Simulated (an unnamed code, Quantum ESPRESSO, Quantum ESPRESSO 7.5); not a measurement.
**STM maps of 1T-SnI2, 1 layer**

Wanted: constant-height and constant-current maps of 1T-SnI2, 1 layer.

Program: Quantum ESPRESSO 7.5. Level of theory: plane-wave DFT, PBE, GBRV ultrasoft pseudopotentials (geometry and cross-check by the unnamed code with PAW datasets; geometry under PBE). Results are calculated unless marked as measured.

### 1. The starting structure

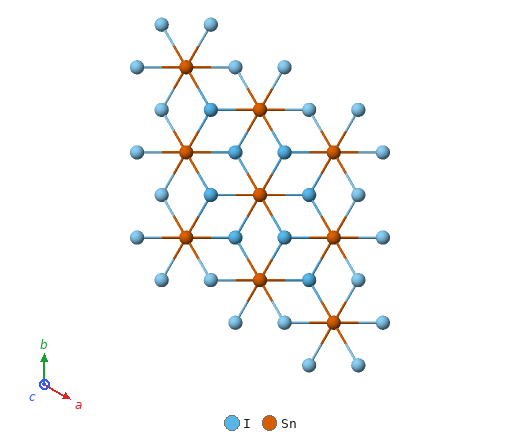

The cell as given, from above (iodine blue, tin orange). 2×2×1 cells are drawn. Some periodic images of atoms are drawn too.

The cell holds 3 atoms: 2 I and 1 Sn. Cell: a = 4.590 Å, b = 4.590 Å, c = 17.789 Å, α = 90.0°, β = 90.0°, γ = 120.0°. It derives from SnI2. Vacuum lies along c.

This sheet is a model structure: its symmetry is held, and its stability is not tested here.

### 2. Geometry from the unnamed code

The geometry comes first, from a plane-wave PAW code, so that the later runs on this slab share one structure.

The input, input.yaml:

```yaml
crystal:
  lattice:
    - [4.59, 0.0, 0.0]
    - [-2.295, 3.9750566034, 0.0]
    - [0.0, 0.0, 17.788854382]
  atoms:
    - { symbol: I, position: [0.6666666667, 0.3333333333, 0.449719798] }
    - { symbol: Sn, position: [0.0, 0.0, 0.5] }
    - { symbol: I, position: [0.3333333333, 0.6666666667, 0.550280202] }
kpoints:
  mp_grid: { grid: [6, 6, 1] }
hamiltonian:
  xc: pbe
scf:
  occupations: { method: fermi_dirac, width: 0.05 }
  convergence: { dr2_threshold: 1.0e-08 }
relax:
  f_tol: 0.02
output:
  write_potential: true
  write_density: true
  volumetric_format: npy
```

Started as:

```
> dft run input.yaml --threads 2 --pin off --max-ram 4096MiB --backend cpu --events-out ev --progress --plain --runs-dir out
```

Numbers of over 12 decimals in the logs are rounded to 6 here.

The log of the run:

```text
Engine: dft, aarch64-unknown-linux-gnu
Pseudopotentials: kind: paw
Pseudopotential: I, paw, valence charge 17, recommended cutoff 420 eV (normal), I.paw
Pseudopotential: Sn, paw, valence charge 14, recommended cutoff 420 eV (normal), Sn.paw
Functional definition: PBE
  parameter kappa = 0.804
  parameter beta = 0.066725
  exchange = pbe_x(kappa = kappa, mu = beta*pi^2/3)
  correlation = pbe_c(beta = beta)
Crystal: 3 atoms, lattice volume = 324.567 Å³
Basis set: ecut = 420 eV, 6365 PW (Γ), exchange–correlation on 64×64×240 points (8 copies of the dense FFT grid, shifted against one another)
Bands: 29, of which v1, the nominal top of the filled ones, is band 24 counted from 1 (23 counted from 0)
Symmetry: 12 space group operations
Space group: P-3m1 (ITA 164), of the structure as read, at distance tolerance 6.9e-5 Å
k-points: 7 of 36
Non-local potential: I, projectors of the file, l = 0: 2, l = 1: 2, l = 2: 2, l = 3: 2
Non-local potential: Sn, projectors of the file, l = 0: 2, l = 1: 2, l = 2: 2, l = 3: 2
PAW form: soft (Blöchl's): semilocal exchange-correlation on the pseudo side does not see the compensation charge
PAW one-centre angular grid: I, 590 points (default); XC on 64 Gauss nodes
PAW one-centre angular grid: Sn, 590 points (default); XC on 64 Gauss nodes
Initial density: superposition of atomic densities (neutral atoms: chi_scale 0, normalization atom), corrected by the library's trained network
Initial wavefunctions: pseudopotential atomic-orbital guess
Functional: x = pbe(κ = 0.804, μ = 0.219515), c = pbe(β = 0.066725)
SCF iter   1: F=—  HF=-21047.907363 eV  |F-HF|=—  |Δ(HF+E_count)|=         —  Δρ=1.60e-3  dr2=6.40e-3  ethr=1.77e-3  ⟨swp⟩=9.7  Hψ=1155  notcnv=0
preconditioner: auto → Resta (q_TF=auto, 1.984 Å⁻¹)  ε∞=1.8  [insulator: Δε(μ)=0.961 eV  Ē_g=9.859 eV  σ=0.050 eV  W_gap=1.00  n_scr=52 (ndim 8)  ℏωp=8.7 eV  f_vac=0.696  D(μ)=0.00/eV (n_scr^D=0)  ε∞_Penn≈1.8  vacuum switching on, ρ_ref=7.0e-3 e/Å³]
SCF iter   2: F=—  HF=-21047.907941 eV  |F-HF|=—  |Δ(HF+E_count)|=   5.78e-4  Δρ=8.79e-4  dr2=1.77e-3  ethr=1.33e-5  ⟨swp⟩=2.0  Hψ=460  notcnv=0  defer=2
SCF iter   3: F=—  HF=-21047.909400 eV  |F-HF|=—  |Δ(HF+E_count)|=   1.46e-3  Δρ=2.90e-4  dr2=3.69e-4  ethr=3.69e-6  ⟨swp⟩=2.9  Hψ=393  notcnv=0  defer=2
SCF iter   4: F=—  HF=-21047.909467 eV  |F-HF|=—  |Δ(HF+E_count)|=   6.72e-5  Δρ=8.99e-5  dr2=2.01e-5  ethr=7.69e-7  ⟨swp⟩=3.4  Hψ=460  notcnv=0  defer=2
SCF iter   5: F=—  HF=-21047.909464 eV  |F-HF|=—  |Δ(HF+E_count)|=   3.10e-6  Δρ=3.45e-5  dr2=4.32e-6  ethr=4.18e-8  ⟨swp⟩=2.0  Hψ=369  notcnv=0  defer=2
SCF iter   6: F=—  HF=-21047.909504 eV  |F-HF|=—  |Δ(HF+E_count)|=   4.04e-5  Δρ=1.00e-5  dr2=5.27e-7  ethr=8.99e-9  ⟨swp⟩=2.0  Hψ=370  notcnv=0  defer=2
SCF iter   7: F=—  HF=-21047.909504 eV  |F-HF|=—  |Δ(HF+E_count)|=   1.86e-7  Δρ=3.47e-6  dr2=5.66e-8  ethr=1.10e-9  ⟨swp⟩=2.9  Hψ=376  notcnv=0  defer=2
SCF iter   8: F=-21047.909504 eV  HF=-21047.909504 eV  |F-HF|=3.38e-9  |Δ(HF+E_count)|=   2.27e-8  Δρ=8.85e-7  dr2=4.09e-9  ethr=2.08e-11  ⟨swp⟩=10.3  Hψ=1339  notcnv=0
SCF 1 converged in 8 iterations: F = -21047.909504 eV  dr2 = 4.09e-9
  greatest PAW one-centre occupation: 0.999 electrons in one spin orbital (limit 2), on the I atom at site 2 (counted from 0), in its partial waves of l = 2
relax step   1: F+E_penalty+E_count = -21047.90950405 eV  Δ(F+E_penalty+E_count) = +0.000e0 eV  max|allowed force component| = 4.209e0 eV/Å  Δτ_max = 0.0000 Å  (8 SCF iters, accepted)
Initial density: handed on by an earlier stage of this run
Initial wavefunctions: those handed on with the density
iter 1 solved again at ethr=6.49e-5 eV; its pass at ethr=3.10e-3 eV (dr2=3.12e-2 eV) is discarded
SCF iter   1: F=—  HF=-21049.377895 eV  |F-HF|=—  |Δ(HF+E_count)|=         —  Δρ=2.03e-3  dr2=3.01e-2  ethr=6.49e-5  ⟨swp⟩=2.0  Hψ=1106  notcnv=0  defer=2
preconditioner: auto → Resta (q_TF=auto, 1.984 Å⁻¹)  ε∞=1.8  [insulator: Δε(μ)=1.112 eV  Ē_g=9.677 eV  σ=0.050 eV  W_gap=1.00  n_scr=52 (ndim 8)  ℏωp=8.7 eV  f_vac=0.682  D(μ)=0.00/eV (n_scr^D=0)  ε∞_Penn≈1.8  vacuum switching on, ρ_ref=6.8e-3 e/Å³]
SCF iter   2: F=—  HF=-21049.369955 eV  |F-HF|=—  |Δ(HF+E_count)|=   7.94e-3  Δρ=9.23e-4  dr2=1.83e-3  ethr=6.27e-5  ⟨swp⟩=2.6  Hψ=284  notcnv=0  defer=2
SCF iter   3: F=—  HF=-21049.369900 eV  |F-HF|=—  |Δ(HF+E_count)|=   5.55e-5  Δρ=3.33e-4  dr2=2.39e-4  ethr=3.81e-6  ⟨swp⟩=2.4  Hψ=325  notcnv=0  defer=2
SCF iter   4: F=—  HF=-21049.369982 eV  |F-HF|=—  |Δ(HF+E_count)|=   8.21e-5  Δρ=7.44e-5  dr2=9.08e-6  ethr=4.98e-7  ⟨swp⟩=2.3  Hψ=353  notcnv=0  defer=2
SCF iter   5: F=—  HF=-21049.370043 eV  |F-HF|=—  |Δ(HF+E_count)|=   6.17e-5  Δρ=1.88e-5  dr2=1.49e-6  ethr=1.89e-8  ⟨swp⟩=2.0  Hψ=366  notcnv=0  defer=3
SCF iter   6: F=—  HF=-21049.370044 eV  |F-HF|=—  |Δ(HF+E_count)|=   6.87e-8  Δρ=4.77e-6  dr2=4.91e-8  ethr=3.10e-9  ⟨swp⟩=3.0  Hψ=466  notcnv=0  defer=3
SCF iter   7: F=—  HF=-21049.370044 eV  |F-HF|=—  |Δ(HF+E_count)|=   5.80e-8  Δρ=2.45e-6  dr2=1.09e-8  ethr=2.08e-11  ⟨swp⟩=9.9  Hψ=1321  notcnv=0
SCF iter   8: F=-21049.370044 eV  HF=-21049.370044 eV  |F-HF|=5.02e-10  |Δ(HF+E_count)|=   1.16e-9  Δρ=2.09e-7  dr2=1.89e-10  ethr=2.08e-11  ⟨swp⟩=8.9  Hψ=1171  notcnv=0
SCF 2 converged in 8 iterations: F = -21049.370044 eV  dr2 = 1.89e-10
relax step   2: F+E_penalty+E_count = -21049.37004356 eV  Δ(F+E_penalty+E_count) = -1.461e0 eV  max|allowed force component| = 3.258e0 eV/Å  Δτ_max = 0.1950 Å  (8 SCF iters, accepted)
SCF iter   1: F=—  HF=-21050.449475 eV  |F-HF|=—  |Δ(HF+E_count)|=         —  Δρ=2.06e-3  dr2=1.96e-2  ethr=6.27e-4  ⟨swp⟩=7.9  Hψ=808  notcnv=0  defer=3
preconditioner: auto → Resta (q_TF=auto, 1.984 Å⁻¹)  ε∞=1.9  [insulator: Δε(μ)=0.878 eV  Ē_g=9.484 eV  σ=0.050 eV  W_gap=1.00  n_scr=52 (ndim 8)  ℏωp=8.7 eV  f_vac=0.663  D(μ)=0.00/eV (n_scr^D=0)  ε∞_Penn≈1.9  vacuum switching on, ρ_ref=6.5e-3 e/Å³]
SCF iter   2: F=—  HF=-21050.445898 eV  |F-HF|=—  |Δ(HF+E_count)|=   3.58e-3  Δρ=1.00e-3  dr2=1.52e-3  ethr=4.09e-5  ⟨swp⟩=2.4  Hψ=327  notcnv=0  defer=4
SCF iter   3: F=—  HF=-21050.445986 eV  |F-HF|=—  |Δ(HF+E_count)|=   8.82e-5  Δρ=3.57e-4  dr2=2.22e-4  ethr=3.17e-6  ⟨swp⟩=2.9  Hψ=381  notcnv=0  defer=4
SCF iter   4: F=—  HF=-21050.446057 eV  |F-HF|=—  |Δ(HF+E_count)|=   7.07e-5  Δρ=6.15e-5  dr2=7.47e-6  ethr=4.62e-7  ⟨swp⟩=2.0  Hψ=261  notcnv=0  defer=4
SCF iter   5: F=—  HF=-21050.446117 eV  |F-HF|=—  |Δ(HF+E_count)|=   5.96e-5  Δρ=1.54e-5  dr2=4.78e-7  ethr=1.56e-8  ⟨swp⟩=3.0  Hψ=376  notcnv=0  defer=4
SCF iter   6: F=—  HF=-21050.446117 eV  |F-HF|=—  |Δ(HF+E_count)|=   2.32e-7  Δρ=2.61e-6  dr2=1.88e-8  ethr=9.96e-10  ⟨swp⟩=3.0  Hψ=401  notcnv=0  defer=4
SCF iter   7: F=-21050.446117 eV  HF=-21050.446117 eV  |F-HF|=3.36e-9  |Δ(HF+E_count)|=   2.65e-8  Δρ=6.68e-7  dr2=1.50e-9  ethr=2.08e-11  ⟨swp⟩=9.1  Hψ=1264  notcnv=0
SCF 3 converged in 7 iterations: F = -21050.446117 eV  dr2 = 1.50e-9
relax step   3: F+E_penalty+E_count = -21050.44611707 eV  Δ(F+E_penalty+E_count) = -1.076e0 eV  max|allowed force component| = 2.270e0 eV/Å  Δτ_max = 0.1950 Å  (7 SCF iters, accepted)
[...]
relax step   4: F+E_penalty+E_count = -21051.15247854 eV  Δ(F+E_penalty+E_count) = -7.064e-1 eV  max|allowed force component| = 1.370e0 eV/Å  Δτ_max = 0.1950 Å  (7 SCF iters, accepted)
[...]
relax step   5: F+E_penalty+E_count = -21051.53397007 eV  Δ(F+E_penalty+E_count) = -3.815e-1 eV  max|allowed force component| = 5.573e-1 eV/Å  Δτ_max = 0.2000 Å  (7 SCF iters, accepted)
[...]
relax step   6: F+E_penalty+E_count = -21051.61428138 eV  Δ(F+E_penalty+E_count) = -8.031e-2 eV  max|allowed force component| = 1.352e-1 eV/Å  Δτ_max = 0.2000 Å  (8 SCF iters, accepted)
SCF iter   1: F=—  HF=-21051.620423 eV  |F-HF|=—  |Δ(HF+E_count)|=         —  Δρ=6.50e-4  dr2=2.41e-3  ethr=6.05e-5  ⟨swp⟩=4.9  Hψ=481  notcnv=0  defer=6
preconditioner: auto → Resta (q_TF=auto, 1.984 Å⁻¹)  ε∞=2.0  [insulator: Δε(μ)=2.057 eV  Ē_g=8.709 eV  σ=0.050 eV  W_gap=1.00  n_scr=52 (ndim 8)  ℏωp=8.7 eV  f_vac=0.608  D(μ)=0.00/eV (n_scr^D=0)  ε∞_Penn≈2.0  vacuum switching on, ρ_ref=5.5e-3 e/Å³]
SCF iter   2: F=—  HF=-21051.619888 eV  |F-HF|=—  |Δ(HF+E_count)|=   5.35e-4  Δρ=2.83e-4  dr2=1.73e-4  ethr=5.02e-6  ⟨swp⟩=2.0  Hψ=286  notcnv=0  defer=6
SCF iter   3: F=—  HF=-21051.619865 eV  |F-HF|=—  |Δ(HF+E_count)|=   2.26e-5  Δρ=1.43e-4  dr2=3.79e-5  ethr=3.61e-7  ⟨swp⟩=2.0  Hψ=259  notcnv=0  defer=6
SCF iter   4: F=—  HF=-21051.619874 eV  |F-HF|=—  |Δ(HF+E_count)|=   8.23e-6  Δρ=1.59e-5  dr2=8.34e-7  ethr=7.90e-8  ⟨swp⟩=2.0  Hψ=248  notcnv=0  defer=6
SCF iter   5: F=—  HF=-21051.619914 eV  |F-HF|=—  |Δ(HF+E_count)|=   4.04e-5  Δρ=4.42e-6  dr2=6.11e-8  ethr=1.74e-9  ⟨swp⟩=2.0  Hψ=295  notcnv=0  defer=6
SCF iter   6: F=-21051.619914 eV  HF=-21051.619914 eV  |F-HF|=1.91e-9  |Δ(HF+E_count)|=   9.54e-8  Δρ=7.96e-7  dr2=2.12e-9  ethr=2.08e-11  ⟨swp⟩=9.0  Hψ=1247  notcnv=0
SCF 7 converged in 6 iterations: F = -21051.619914 eV  dr2 = 2.12e-9
relax step   7: F+E_penalty+E_count = -21051.61991422 eV  Δ(F+E_penalty+E_count) = -5.633e-3 eV  max|allowed force component| = 1.719e-2 eV/Å  Δτ_max = 0.0368 Å  (6 SCF iters, accepted)
NSCF: frozen V_eff on 7 k-points
the band table was solved once a step of the walk had ended and its energy, with any forces and stress, was formed, with the checks that follow a solve (1250 applications of the Hamiltonian). They found nothing against the state; the energy, forces and stress were not computed again (output.eigenvalues in the input reference)
WARN: The output density's exchange-correlation potential varies sharply where the density is thin. Do not read a vacuum level from v_tot or v_xc, or from such a field of the output density. On a cell that repeats whose density bears no net charge and no dipole along the vacuum's axis use v_es (v_loc + v_h of the components); under efield.dipole_correction with no amplitude use v_es + v_field, which holds any externa [...]
SCF converged after 6 iterations
Free energy (F): -21051.619914 eV
Harris-Foulkes:  -21051.619914 eV  (|F-HF|=1.91e-9)
Internal energy: -21051.619914 eV  (E = F + TS)
E sigma→0 (E₀):  -21051.619914 eV
Fermi energy:    -0.760238 eV
--- Per-component energies (eV) ---
  E_band       = -1252.319199
  E_kinetic    = 560.063797
  E_local      = -20942.571592  (includes V_loc(G=0)·N_el)
  E_nonlocal   = -215.232869
  E_hartree    = 10438.299809
  E_xc         = -638.420547
  E_vxc        = -352.081338  (∫ρ·V_xc dr)
  E_paw        = -13763.146754  (= ΣΔE_a)
  E_vpaw       = -1179.100304  (= ΣTr[D̂ρ^β])
  E_aug_tail   = -0.000019  (compensation charges beyond the density's cutoff)
  E_ewald      = 3509.388260
  E_smearing   = -0.000000  (= −TS)
  E_closure    = -0.000000  (closes the sum)
  Σ components = -21051.619914   (vs F -21051.619914, Δ=0.00e0)
--- Forces (eV/Å), atoms counted from 1 ---
  atom   1  I      0.00000000     0.00000000     0.01719454
  atom   2  Sn    -0.00000000     0.00000000     0.00000000
  atom   3  I      0.00000000    -0.00000000    -0.01719454
  max |Σ_I F_I| component: 3.47e-18 eV/Å
--- Band table (eV; the first three rows and the last of 7) ---
  k-point 0: bands = [... 20 lower, -2.9715, -2.7962, -2.7962, -2.2240, 0.2121, 1.0822, 1.0822, 3.5434, ... 1 higher]
  k-point 1: bands = [... 20 lower, -3.2977, -3.0892, -2.7431, -1.8647, 0.6959, 1.2626, 1.3249, 3.8758, ... 1 higher]
  k-point 2: bands = [... 20 lower, -3.6958, -3.0231, -2.8277, -2.1531, 0.9531, 1.6672, 1.9342, 3.6816, ... 1 higher]
  k-point 6: bands = [... 20 lower, -4.3219, -3.0804, -3.0804, -1.9306, 1.7058, 1.7058, 2.1733, 4.9586, ... 1 higher]
--- Relaxed structure (7 steps of the walk, 7 accepted, 0 SCFs on fresh bases) ---
  F+E_penalty+E_count = -21051.61991422 eV   max|allowed force component| = 1.719e-2 eV/Å
  atoms:
    - { symbol: I, position: [0.666667, 0.333333, 0.396415] }
    - { symbol: Sn, position: [0, 0, 0.5] }
    - { symbol: I, position: [0.333333, 0.666667, 0.603585] }
```

The job ended after 27 s (2 threads of Arm Neoverse N1, shared host; peak memory 0.53 GiB; 53 s of CPU time).

Step by step:

```csv
step,energy less that of the first step (eV),largest force component (eV/Å)
1,0.0000,4.2085
2,-1.4605,3.2580
3,-2.5366,2.2700
4,-3.2430,1.3695
5,-3.6245,0.5573
6,-3.7048,0.1352
7,-3.7104,0.0172
```

Forces are held to the 12 operations that the run works with; a distortion that breaks them can't arise in this run.

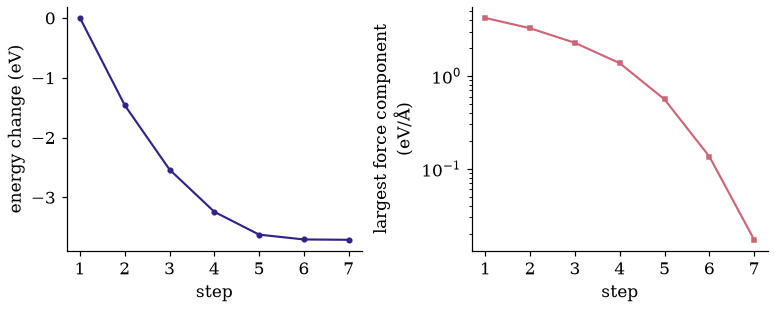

Energy and largest force along the relaxation.

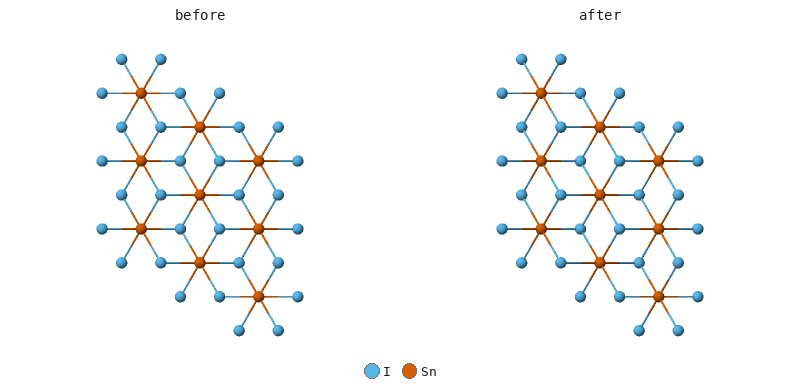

The structure before and after the relaxation, drawn at the same scale.

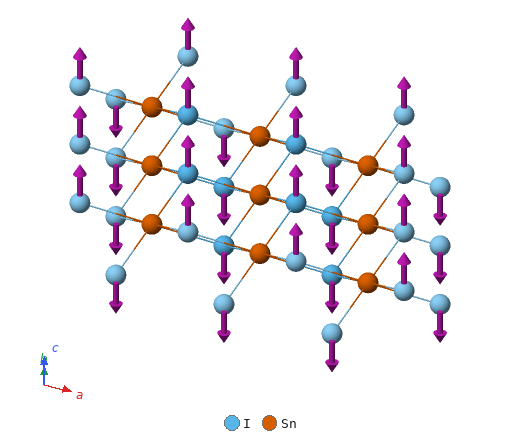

Displacements in the relaxation, exaggerated; the longest in the cell stands for 0.95 Å. 2×2×1 cells are drawn. Some periodic images of atoms are drawn too.

The atoms that moved most (Å):

```csv
atom,dx,dy,dz,length
I3,0.000,0.000,0.948,0.948
I1,0.000,0.000,-0.948,0.948
```

Final coordinates:

```cif
data_structure
_symmetry_space_group_name_H-M 'P 1'
_symmetry_Int_Tables_number 1
_cell_length_a 4.5900
_cell_length_b 4.5900
_cell_length_c 17.7889
_cell_angle_alpha 90.000
_cell_angle_beta 90.000
_cell_angle_gamma 120.000
_cell_volume 324.57
loop_
_atom_site_label
_atom_site_type_symbol
_atom_site_fract_x
_atom_site_fract_y
_atom_site_fract_z
_atom_site_occupancy
I1 I 0.66667 0.33333 0.39642 1
Sn2 Sn 0.00000 0.00000 0.50000 1
I3 I 0.33333 0.66667 0.60358 1
```

The relaxation lowers the energy by 1237 meV an atom.

Read from the output:

* free energy: -21051.6199 eV
* Fermi energy: -0.7602 eV
* gap by band count: 2.069 eV
* symmetry operations: 12

(Continued in part 2 of 3.)

[Logs are printed without paths, hosts, clocks, repeated set-up lines and the standing remarks that a program may print on its own settings, such as how far it seeks lower states.]

[Hosts, paths, dates, database ids (printed as entryN), source tags and the programs' standing remarks are cut or masked in the printed files.]

[Maps of the electrostatic potential energy from the unnamed code leave out the sawtooth potential of an applied field or a dipole correction, so their vacuum need not be flat; planar profiles and work functions include it.]
